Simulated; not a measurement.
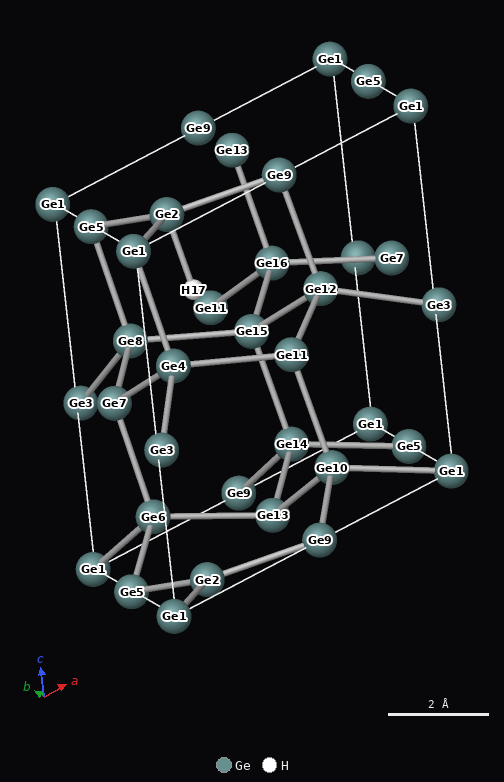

**Figure 1.** The input geometry (ball-and-stick view of the cell of the calculation, seen slightly off an axis; atoms are numbered from 1 in the order of the input). An atom can appear more than once, as a periodic image.

Ge₁₆H: molecular dynamics (part 1 of 2)

System: Ge₁₆H (defect cell, 17 atoms in the cell).
Method: DFT PBE, scalar-relativistic, plane waves, PAW, no spin polarisation.

It belongs to a series of runs on one base structure; here: dynamics from the last frame of the run before. Figures and captions count atoms from 1; the log counts them from 0 in places.

Input
```yaml
accuracy: low
crystal:
  lattice:
    - [0.0, 5.66, 5.66]
    - [5.66, 0.0, 5.66]
    - [5.66, 5.66, 0.0]
  atoms:
    - { symbol: Ge, position: [-0.00957483, -0.01014137, 0.00362802] }
    - { symbol: Ge, position: [0.16181073, 0.16109803, 0.01436031] }
    - { symbol: Ge, position: [0.01834448, 0.01768719, 0.4445886] }
    - { symbol: Ge, position: [0.11460484, 0.11409077, 0.62422464] }
    - { symbol: Ge, position: [-0.00949143, 0.5149901, 0.00360877] }
    - { symbol: Ge, position: [0.1185874, 0.61757302, 0.14496708] }
    - { symbol: Ge, position: [-0.00301966, 0.49095458, 0.5202709] }
    - { symbol: Ge, position: [0.11463851, 0.6456035, 0.62453577] }
    - { symbol: Ge, position: [0.51565177, -0.01015577, 0.00364289] }
    - { symbol: Ge, position: [0.61815371, 0.11806429, 0.1449778] }
    - { symbol: Ge, position: [0.49144427, -0.00350046, 0.52027439] }
    - { symbol: Ge, position: [0.6462184, 0.11404278, 0.62451584] }
    - { symbol: Ge, position: [0.49509793, 0.4945568, 0.01483255] }
    - { symbol: Ge, position: [0.61842064, 0.61770609, 0.14497702] }
    - { symbol: Ge, position: [0.49146112, 0.49088016, 0.52046437] }
    - { symbol: Ge, position: [0.62018001, 0.61970388, 0.63975355] }
    - { symbol: H, position: [0.2463389, 0.24651745, 0.76387425] }
basis:
  ecutwfc: 420.0
kpoints:
  mp_grid: { grid: [2, 2, 2] }
hamiltonian:
  xc: pbe
scf:
  occupations: { method: fermi_dirac, width: 0.05 }
  lower_state_search: "off"
md:
  timestep: 0.5
  n_steps: 300
  ensemble: nvt_nose_hoover
  temperature: 840.0
  initial_velocities: maxwell_boltzmann
  seed: 204934
  nose_hoover: { tau: 100.0, chain_length: 3 }
```

Launched with:
```bash
dft run input.yaml --threads 2 --pin off --max-ram 5120MiB --backend cpu --events-out ev --progress --plain --runs-dir out
```

Log
```
Warning: md: disabling space-group detection — thermal motion breaks the input geometry's symmetry, so no spatial operation reduces the k-mesh or symmetrises the density; time reversal is kept, so that k and −k are solved as one point where they differ and the mesh holds both, and exact exchange and, on two spinor components, a DFT+U term hold to it where the run has them: on two components no moment then forms, and a state that bears one, which a typed moment (crystal.atoms[].spin; refused beside efield: under a hybrid functional) reaches, can lie lower, under hf by electronvolts; crystal.symmetry.detect: false (a key that needs symmetry detection or time reversal refuses this as the deck is read) with time_reversal: false beside it drops time reversal too
Engine: dft, x86_64-unknown-linux-gnu
Pseudopotentials: kind: paw
Pseudopotential: Ge, paw, valence charge 14, recommended cutoff 420 eV (normal), Ge.paw
Pseudopotential: H, paw, valence charge 1, recommended cutoff 420 eV (normal), H.paw
Functional definition: PBE
  parameter kappa = 0.804
  parameter beta = 0.06672455060314922
  exchange = pbe_x(kappa = kappa, mu = beta*pi^2/3)
  correlation = pbe_c(beta = beta)
Crystal: 17 atoms, lattice volume = 362.643 Å³
Basis set: ecut = 420 eV, 7119 PW (Γ), exchange–correlation on 108×108×108 points (8 copies of the dense FFT grid, shifted against one another)
Bands: 135, of which v1, the nominal top of the filled ones, is band 113 counted from 1 (112 counted from 0)
Symmetry: 1 space group operations
k-points: 8
Non-local potential: Ge, projectors of the file, l = 0: 2, l = 1: 2, l = 2: 3, l = 3: 1
Non-local potential: H, projectors of the file, l = 0: 2, l = 1: 1
PAW form: soft (Blöchl's): semilocal exchange-correlation on the pseudo side does not see the compensation charge
PAW one-centre angular grid: Ge, 590 points (default); XC on 64 Gauss nodes
PAW one-centre angular grid: H, 110 points (default); XC on 64 Gauss nodes
Initial density: superposition of atomic densities (neutral atoms: chi_scale 0, normalization atom), corrected by the library's trained network
Initial wavefunctions: pseudopotential atomic-orbital guess
Functional: x = pbe(κ = 0.804, μ = 0.2195149727645171), c = pbe(β = 0.06672455060314922)
SCF iter   1: F=—  HF=-68732.113313 eV  |F-HF|=—  |Δ(HF+E_count)|=         —  Δρ=3.14e-3  dr2=9.42e-2  ethr=1.77e-3  ⟨swp⟩=6.0  Hψ=3872  notcnv=0
preconditioner: auto → LDOS  [insulator: Δε(μ)=0.223 eV  Ē_g=22.369 eV  σ=0.050 eV  W_gap=0.64  n_scr=112 (ndim 8)  ℏωp=29.2 eV  f_vac=0.062  D(μ)=3.78/eV (n_scr^D=14)  ε∞_Penn≈2.7  β→1.0]
SCF iter   2: F=—  HF=-68732.090866 eV  |F-HF|=—  |Δ(HF+E_count)|=   2.24e-2  Δρ=2.00e-3  dr2=3.27e-2  ethr=4.19e-5  ⟨swp⟩=2.9  Hψ=2217  notcnv=0  defer=108
SCF iter   3: F=—  HF=-68732.081867 eV  |F-HF|=—  |Δ(HF+E_count)|=   9.00e-3  Δρ=7.44e-4  dr2=4.34e-3  ethr=1.45e-5  ⟨swp⟩=2.0  Hψ=1944  notcnv=0  defer=108
SCF iter   4: F=—  HF=-68732.080654 eV  |F-HF|=—  |Δ(HF+E_count)|=   1.21e-3  Δρ=3.37e-4  dr2=8.39e-4  ethr=1.93e-6  ⟨swp⟩=3.0  Hψ=1919  notcnv=0  defer=108
SCF iter   5: F=—  HF=-68732.080482 eV  |F-HF|=—  |Δ(HF+E_count)|=   1.71e-4  Δρ=1.50e-4  dr2=1.57e-4  ethr=3.73e-7  ⟨swp⟩=2.0  Hψ=1179  notcnv=0  defer=108
SCF iter   6: F=—  HF=-68732.080447 eV  |F-HF|=—  |Δ(HF+E_count)|=   3.51e-5  Δρ=6.22e-5  dr2=2.97e-5  ethr=6.99e-8  ⟨swp⟩=2.9  Hψ=1856  notcnv=0  defer=108
SCF iter   7: F=—  HF=-68732.080456 eV  |F-HF|=—  |Δ(HF+E_count)|=   8.68e-6  Δρ=3.35e-5  dr2=9.04e-6  ethr=1.32e-8  ⟨swp⟩=2.0  Hψ=1873  notcnv=0  defer=108
SCF iter   8: F=—  HF=-68732.080419 eV  |F-HF|=—  |Δ(HF+E_count)|=   3.70e-5  Δρ=1.75e-5  dr2=2.30e-6  ethr=4.02e-9  ⟨swp⟩=2.0  Hψ=1873  notcnv=0  defer=108
SCF iter   9: F=—  HF=-68732.080419 eV  |F-HF|=—  |Δ(HF+E_count)|=   4.88e-7  Δρ=7.09e-6  dr2=4.46e-7  ethr=1.02e-9  ⟨swp⟩=2.0  Hψ=1866  notcnv=0  defer=108
SCF iter  10: F=—  HF=-68732.080418 eV  |F-HF|=—  |Δ(HF+E_count)|=   9.14e-8  Δρ=2.76e-6  dr2=6.09e-8  ethr=1.98e-10  ⟨swp⟩=2.0  Hψ=1873  notcnv=0  defer=108
SCF iter  11: F=-68732.080418 eV  HF=-68732.080418 eV  |F-HF|=2.91e-10  |Δ(HF+E_count)|=   1.29e-8  Δρ=9.68e-7  dr2=4.19e-9  ethr=7.56e-12  ⟨swp⟩=4.0  Hψ=3167  notcnv=0
SCF 1 converged in 11 iterations: F = -68732.080418 eV  dr2 = 4.19e-9
  greatest PAW one-centre occupation: 0.998 electrons in one spin orbital (limit 2), on the Ge atom at site 1 (counted from 0), in its partial waves of l = 2
md step     0: t =     0.00 fs  T =   840.0 K  F+E_penalty+E_count = -68732.08041842 eV  E_kin = 1.737254 eV  conserved = -68730.34316403 eV  (11 SCF iters)
Initial density: handed on by an earlier stage of this run
Initial wavefunctions: those handed on with the density
iter 1 solved again at ethr=1.41e-7 eV; its pass at ethr=3.10e-3 eV (dr2=3.18e-4 eV) is discarded
SCF iter   1: F=—  HF=-68732.079339 eV  |F-HF|=—  |Δ(HF+E_count)|=         —  Δρ=3.78e-4  dr2=3.13e-4  ethr=1.41e-7  ⟨swp⟩=2.9  Hψ=4157  notcnv=0
preconditioner: auto → LDOS  [insulator: Δε(μ)=0.157 eV  Ē_g=22.365 eV  σ=0.050 eV  W_gap=0.57  n_scr=112 (ndim 8)  ℏωp=29.2 eV  f_vac=0.066  D(μ)=4.56/eV (n_scr^D=14)  ε∞_Penn≈2.7  β→1.0]
SCF iter   2: F=—  HF=-68732.079296 eV  |F-HF|=—  |Δ(HF+E_count)|=   4.26e-5  Δρ=7.72e-5  dr2=3.41e-5  ethr=1.39e-7  ⟨swp⟩=2.0  Hψ=1373  notcnv=0
SCF iter   3: F=—  HF=-68732.079308 eV  |F-HF|=—  |Δ(HF+E_count)|=   1.21e-5  Δρ=3.99e-5  dr2=1.40e-5  ethr=1.52e-8  ⟨swp⟩=2.0  Hψ=1988  notcnv=0
SCF iter   4: F=—  HF=-68732.079263 eV  |F-HF|=—  |Δ(HF+E_count)|=   4.59e-5  Δρ=1.45e-5  dr2=1.32e-6  ethr=6.22e-9  ⟨swp⟩=2.0  Hψ=1271  notcnv=0
SCF iter   5: F=—  HF=-68732.079262 eV  |F-HF|=—  |Δ(HF+E_count)|=   3.59e-7  Δρ=5.06e-6  dr2=2.09e-7  ethr=5.87e-10  ⟨swp⟩=3.0  Hψ=2026  notcnv=0
SCF iter   6: F=—  HF=-68732.079262 eV  |F-HF|=—  |Δ(HF+E_count)|=   3.25e-8  Δρ=2.14e-6  dr2=3.70e-8  ethr=9.30e-11  ⟨swp⟩=2.0  Hψ=1274  notcnv=0
SCF iter   7: F=-68732.079262 eV  HF=-68732.079262 eV  |F-HF|=6.55e-9  |Δ(HF+E_count)|=   6.62e-9  Δρ=1.12e-6  dr2=8.82e-9  ethr=7.56e-12  ⟨swp⟩=4.0  Hψ=3128  notcnv=0
SCF 2 converged in 7 iterations: F = -68732.079262 eV  dr2 = 8.82e-9
md step     1: t =     0.50 fs  T =   839.4 K  F+E_penalty+E_count = -68732.07926210 eV  E_kin = 1.736098 eV  conserved = -68730.34316378 eV  (7 SCF iters)
[... from here on the SCF iterations and repeated set-up lines of each step are left out, up to the last step ...]
md step     2: t =     1.00 fs  T =   838.1 K  F+E_penalty+E_count = -68732.07645745 eV  E_kin = 1.733295 eV  conserved = -68730.34316289 eV  (7 SCF iters)
md step     3: t =     1.50 fs  T =   835.9 K  F+E_penalty+E_count = -68732.07201932 eV  E_kin = 1.728858 eV  conserved = -68730.34316136 eV  (7 SCF iters)
md step     4: t =     2.00 fs  T =   833.0 K  F+E_penalty+E_count = -68732.06597266 eV  E_kin = 1.722815 eV  conserved = -68730.34315917 eV  (7 SCF iters)
md step     5: t =     2.50 fs  T =   829.3 K  F+E_penalty+E_count = -68732.05835274 eV  E_kin = 1.715199 eV  conserved = -68730.34315638 eV  (2 SCF iters)
md step     6: t =     3.00 fs  T =   824.9 K  F+E_penalty+E_count = -68732.04920509 eV  E_kin = 1.706057 eV  conserved = -68730.34315301 eV  (4 SCF iters)
md step     7: t =     3.50 fs  T =   819.8 K  F+E_penalty+E_count = -68732.03858524 eV  E_kin = 1.695445 eV  conserved = -68730.34314896 eV  (2 SCF iters)
md step     8: t =     4.00 fs  T =   814.0 K  F+E_penalty+E_count = -68732.02655813 eV  E_kin = 1.683429 eV  conserved = -68730.34314432 eV  (3 SCF iters)
md step     9: t =     4.50 fs  T =   807.5 K  F+E_penalty+E_count = -68732.01319726 eV  E_kin = 1.670082 eV  conserved = -68730.34313926 eV  (3 SCF iters)
md step    10: t =     5.00 fs  T =   800.5 K  F+E_penalty+E_count = -68731.99858351 eV  E_kin = 1.655485 eV  conserved = -68730.34313380 eV  (7 SCF iters)
md step    11: t =     5.50 fs  T =   792.8 K  F+E_penalty+E_count = -68731.98280376 eV  E_kin = 1.639727 eV  conserved = -68730.34312806 eV  (3 SCF iters)
md step    12: t =     6.00 fs  T =   784.7 K  F+E_penalty+E_count = -68731.96594930 eV  E_kin = 1.622898 eV  conserved = -68730.34312220 eV  (2 SCF iters)
md step    13: t =     6.50 fs  T =   776.1 K  F+E_penalty+E_count = -68731.94811425 eV  E_kin = 1.605094 eV  conserved = -68730.34311627 eV  (3 SCF iters)
md step    14: t =     7.00 fs  T =   767.1 K  F+E_penalty+E_count = -68731.92939379 eV  E_kin = 1.586410 eV  conserved = -68730.34311033 eV  (3 SCF iters)
md step    15: t =     7.50 fs  T =   757.7 K  F+E_penalty+E_count = -68731.90988260 eV  E_kin = 1.566942 eV  conserved = -68730.34310450 eV  (2 SCF iters)
md step    16: t =     8.00 fs  T =   747.9 K  F+E_penalty+E_count = -68731.88967333 eV  E_kin = 1.546783 eV  conserved = -68730.34309886 eV  (3 SCF iters)
md step    17: t =     8.50 fs  T =   737.9 K  F+E_penalty+E_count = -68731.86885530 eV  E_kin = 1.526023 eV  conserved = -68730.34309351 eV  (2 SCF iters)
md step    18: t =     9.00 fs  T =   727.6 K  F+E_penalty+E_count = -68731.84751341 eV  E_kin = 1.504747 eV  conserved = -68730.34308851 eV  (3 SCF iters)
md step    19: t =     9.50 fs  T =   717.1 K  F+E_penalty+E_count = -68731.82572724 eV  E_kin = 1.483036 eV  conserved = -68730.34308385 eV  (2 SCF iters)
md step    20: t =    10.00 fs  T =   706.4 K  F+E_penalty+E_count = -68731.80357057 eV  E_kin = 1.460963 eV  conserved = -68730.34307949 eV  (7 SCF iters)
md step    21: t =    10.50 fs  T =   695.6 K  F+E_penalty+E_count = -68731.78111092 eV  E_kin = 1.438598 eV  conserved = -68730.34307552 eV  (3 SCF iters)
md step    22: t =    11.00 fs  T =   684.7 K  F+E_penalty+E_count = -68731.75840960 eV  E_kin = 1.416001 eV  conserved = -68730.34307201 eV  (2 SCF iters)
md step    23: t =    11.50 fs  T =   673.7 K  F+E_penalty+E_count = -68731.73552182 eV  E_kin = 1.393229 eV  conserved = -68730.34306887 eV  (3 SCF iters)
md step    24: t =    12.00 fs  T =   662.6 K  F+E_penalty+E_count = -68731.71249706 eV  E_kin = 1.370332 eV  conserved = -68730.34306605 eV  (3 SCF iters)
md step    25: t =    12.50 fs  T =   651.5 K  F+E_penalty+E_count = -68731.68937960 eV  E_kin = 1.347354 eV  conserved = -68730.34306350 eV  (2 SCF iters)
md step    26: t =    13.00 fs  T =   640.3 K  F+E_penalty+E_count = -68731.66620911 eV  E_kin = 1.324335 eV  conserved = -68730.34306120 eV  (3 SCF iters)
md step    27: t =    13.50 fs  T =   629.2 K  F+E_penalty+E_count = -68731.64302135 eV  E_kin = 1.301312 eV  conserved = -68730.34305909 eV  (2 SCF iters)
md step    28: t =    14.00 fs  T =   618.1 K  F+E_penalty+E_count = -68731.61984882 eV  E_kin = 1.278318 eV  conserved = -68730.34305718 eV  (3 SCF iters)
md step    29: t =    14.50 fs  T =   607.0 K  F+E_penalty+E_count = -68731.59672122 eV  E_kin = 1.255382 eV  conserved = -68730.34305546 eV  (3 SCF iters)
md step    30: t =    15.00 fs  T =   596.0 K  F+E_penalty+E_count = -68731.57366589 eV  E_kin = 1.232532 eV  conserved = -68730.34305379 eV  (7 SCF iters)
md step    31: t =    15.50 fs  T =   585.0 K  F+E_penalty+E_count = -68731.55070787 eV  E_kin = 1.209794 eV  conserved = -68730.34305226 eV  (3 SCF iters)
md step    32: t =    16.00 fs  T =   574.0 K  F+E_penalty+E_count = -68731.52786979 eV  E_kin = 1.187189 eV  conserved = -68730.34305094 eV  (2 SCF iters)
md step    33: t =    16.50 fs  T =   563.2 K  F+E_penalty+E_count = -68731.50517145 eV  E_kin = 1.164739 eV  conserved = -68730.34304983 eV  (3 SCF iters)
md step    34: t =    17.00 fs  T =   552.4 K  F+E_penalty+E_count = -68731.48262917 eV  E_kin = 1.142459 eV  conserved = -68730.34304895 eV  (3 SCF iters)
md step    35: t =    17.50 fs  T =   541.7 K  F+E_penalty+E_count = -68731.46025506 eV  E_kin = 1.120361 eV  conserved = -68730.34304838 eV  (2 SCF iters)
md step    36: t =    18.00 fs  T =   531.1 K  F+E_penalty+E_count = -68731.43805622 eV  E_kin = 1.098453 eV  conserved = -68730.34304815 eV  (3 SCF iters)
md step    37: t =    18.50 fs  T =   520.6 K  F+E_penalty+E_count = -68731.41603422 eV  E_kin = 1.076736 eV  conserved = -68730.34304829 eV  (3 SCF iters)
md step    38: t =    19.00 fs  T =   510.2 K  F+E_penalty+E_count = -68731.39418485 eV  E_kin = 1.055205 eV  conserved = -68730.34304876 eV  (2 SCF iters)
md step    39: t =    19.50 fs  T =   499.9 K  F+E_penalty+E_count = -68731.37249837 eV  E_kin = 1.033852 eV  conserved = -68730.34304955 eV  (2 SCF iters)
md step    40: t =    20.00 fs  T =   489.6 K  F+E_penalty+E_count = -68731.35096047 eV  E_kin = 1.012661 eV  conserved = -68730.34305054 eV  (6 SCF iters)
md step    41: t =    20.50 fs  T =   479.5 K  F+E_penalty+E_count = -68731.32955365 eV  E_kin = 0.991616 eV  conserved = -68730.34305150 eV  (3 SCF iters)
md step    42: t =    21.00 fs  T =   469.4 K  F+E_penalty+E_count = -68731.30825936 eV  E_kin = 0.970697 eV  conserved = -68730.34305238 eV  (2 SCF iters)
md step    43: t =    21.50 fs  T =   459.3 K  F+E_penalty+E_count = -68731.28706046 eV  E_kin = 0.949887 eV  conserved = -68730.34305304 eV  (3 SCF iters)
md step    44: t =    22.00 fs  T =   449.3 K  F+E_penalty+E_count = -68731.26594381 eV  E_kin = 0.929173 eV  conserved = -68730.34305326 eV  (2 SCF iters)
md step    45: t =    22.50 fs  T =   439.3 K  F+E_penalty+E_count = -68731.24490300 eV  E_kin = 0.908548 eV  conserved = -68730.34305294 eV  (3 SCF iters)
md step    46: t =    23.00 fs  T =   429.4 K  F+E_penalty+E_count = -68731.22394049 eV  E_kin = 0.888015 eV  conserved = -68730.34305193 eV  (2 SCF iters)
md step    47: t =    23.50 fs  T =   419.5 K  F+E_penalty+E_count = -68731.20306953 eV  E_kin = 0.867586 eV  conserved = -68730.34305021 eV  (3 SCF iters)
md step    48: t =    24.00 fs  T =   409.7 K  F+E_penalty+E_count = -68731.18231503 eV  E_kin = 0.847287 eV  conserved = -68730.34304773 eV  (2 SCF iters)
md step    49: t =    24.50 fs  T =   399.9 K  F+E_penalty+E_count = -68731.16171395 eV  E_kin = 0.827152 eV  conserved = -68730.34304454 eV  (3 SCF iters)
md step    50: t =    25.00 fs  T =   390.3 K  F+E_penalty+E_count = -68731.14131462 eV  E_kin = 0.807231 eV  conserved = -68730.34304071 eV  (6 SCF iters)
md step    51: t =    25.50 fs  T =   380.8 K  F+E_penalty+E_count = -68731.12117550 eV  E_kin = 0.787582 eV  conserved = -68730.34303636 eV  (2 SCF iters)
md step    52: t =    26.00 fs  T =   371.5 K  F+E_penalty+E_count = -68731.10136324 eV  E_kin = 0.768269 eV  conserved = -68730.34303173 eV  (4 SCF iters)
md step    53: t =    26.50 fs  T =   362.3 K  F+E_penalty+E_count = -68731.08195024 eV  E_kin = 0.749365 eV  conserved = -68730.34302689 eV  (2 SCF iters)
md step    54: t =    27.00 fs  T =   353.4 K  F+E_penalty+E_count = -68731.06301210 eV  E_kin = 0.730946 eV  conserved = -68730.34302200 eV  (3 SCF iters)
md step    55: t =    27.50 fs  T =   344.8 K  F+E_penalty+E_count = -68731.04462486 eV  E_kin = 0.713087 eV  conserved = -68730.34301724 eV  (3 SCF iters)
md step    56: t =    28.00 fs  T =   336.5 K  F+E_penalty+E_count = -68731.02686242 eV  E_kin = 0.695860 eV  conserved = -68730.34301276 eV  (2 SCF iters)
md step    57: t =    28.50 fs  T =   328.5 K  F+E_penalty+E_count = -68731.00979424 eV  E_kin = 0.679336 eV  conserved = -68730.34300868 eV  (3 SCF iters)
md step    58: t =    29.00 fs  T =   320.9 K  F+E_penalty+E_count = -68730.99348337 eV  E_kin = 0.663578 eV  conserved = -68730.34300509 eV  (2 SCF iters)
md step    59: t =    29.50 fs  T =   313.6 K  F+E_penalty+E_count = -68730.97798505 eV  E_kin = 0.648640 eV  conserved = -68730.34300207 eV  (3 SCF iters)
md step    60: t =    30.00 fs  T =   306.8 K  F+E_penalty+E_count = -68730.96334574 eV  E_kin = 0.634569 eV  conserved = -68730.34299953 eV  (6 SCF iters)
md step    61: t =    30.50 fs  T =   300.5 K  F+E_penalty+E_count = -68730.94960280 eV  E_kin = 0.621403 eV  conserved = -68730.34299752 eV  (2 SCF iters)
md step    62: t =    31.00 fs  T =   294.5 K  F+E_penalty+E_count = -68730.93678477 eV  E_kin = 0.609170 eV  conserved = -68730.34299613 eV  (4 SCF iters)
md step    63: t =    31.50 fs  T =   289.1 K  F+E_penalty+E_count = -68730.92491202 eV  E_kin = 0.597891 eV  conserved = -68730.34299519 eV  (2 SCF iters)
md step    64: t =    32.00 fs  T =   284.1 K  F+E_penalty+E_count = -68730.91399808 eV  E_kin = 0.587580 eV  conserved = -68730.34299459 eV  (3 SCF iters)
md step    65: t =    32.50 fs  T =   279.6 K  F+E_penalty+E_count = -68730.90405123 eV  E_kin = 0.578246 eV  conserved = -68730.34299420 eV  (2 SCF iters)
md step    66: t =    33.00 fs  T =   275.6 K  F+E_penalty+E_count = -68730.89507641 eV  E_kin = 0.569895 eV  conserved = -68730.34299391 eV  (3 SCF iters)
md step    67: t =    33.50 fs  T =   272.0 K  F+E_penalty+E_count = -68730.88707729 eV  E_kin = 0.562532 eV  conserved = -68730.34299356 eV  (2 SCF iters)
md step    68: t =    34.00 fs  T =   268.9 K  F+E_penalty+E_count = -68730.88005838 eV  E_kin = 0.556160 eV  conserved = -68730.34299307 eV  (3 SCF iters)
md step    69: t =    34.50 fs  T =   266.3 K  F+E_penalty+E_count = -68730.87402677 eV  E_kin = 0.550790 eV  conserved = -68730.34299232 eV  (2 SCF iters)
md step    70: t =    35.00 fs  T =   264.2 K  F+E_penalty+E_count = -68730.86899379 eV  E_kin = 0.546432 eV  conserved = -68730.34299124 eV  (6 SCF iters)
md step    71: t =    35.50 fs  T =   262.6 K  F+E_penalty+E_count = -68730.86497578 eV  E_kin = 0.543105 eV  conserved = -68730.34298983 eV  (3 SCF iters)
md step    72: t =    36.00 fs  T =   261.5 K  F+E_penalty+E_count = -68730.86199437 eV  E_kin = 0.540830 eV  conserved = -68730.34298818 eV  (3 SCF iters)
md step    73: t =    36.50 fs  T =   260.9 K  F+E_penalty+E_count = -68730.86007575 eV  E_kin = 0.539636 eV  conserved = -68730.34298637 eV  (2 SCF iters)
md step    74: t =    37.00 fs  T =   260.9 K  F+E_penalty+E_count = -68730.85924918 eV  E_kin = 0.539554 eV  conserved = -68730.34298453 eV  (3 SCF iters)
md step    75: t =    37.50 fs  T =   261.4 K  F+E_penalty+E_count = -68730.85954454 eV  E_kin = 0.540613 eV  conserved = -68730.34298283 eV  (3 SCF iters)
md step    76: t =    38.00 fs  T =   262.5 K  F+E_penalty+E_count = -68730.86098934 eV  E_kin = 0.542844 eV  conserved = -68730.34298148 eV  (2 SCF iters)
md step    77: t =    38.50 fs  T =   264.1 K  F+E_penalty+E_count = -68730.86360520 eV  E_kin = 0.546269 eV  conserved = -68730.34298073 eV  (3 SCF iters)
md step    78: t =    39.00 fs  T =   266.4 K  F+E_penalty+E_count = -68730.86740438 eV  E_kin = 0.550903 eV  conserved = -68730.34298077 eV  (2 SCF iters)
md step    79: t =    39.50 fs  T =   269.2 K  F+E_penalty+E_count = -68730.87238663 eV  E_kin = 0.556747 eV  conserved = -68730.34298176 eV  (3 SCF iters)
```

Run time: the PBE dynamics run behind this (17 atoms in its input) needed 10 min (wall time) on 2 threads of AMD EPYC 9R45 (Zen 5), with a peak memory of 1.3 GiB. The host was shared with other jobs. The program was a development build.
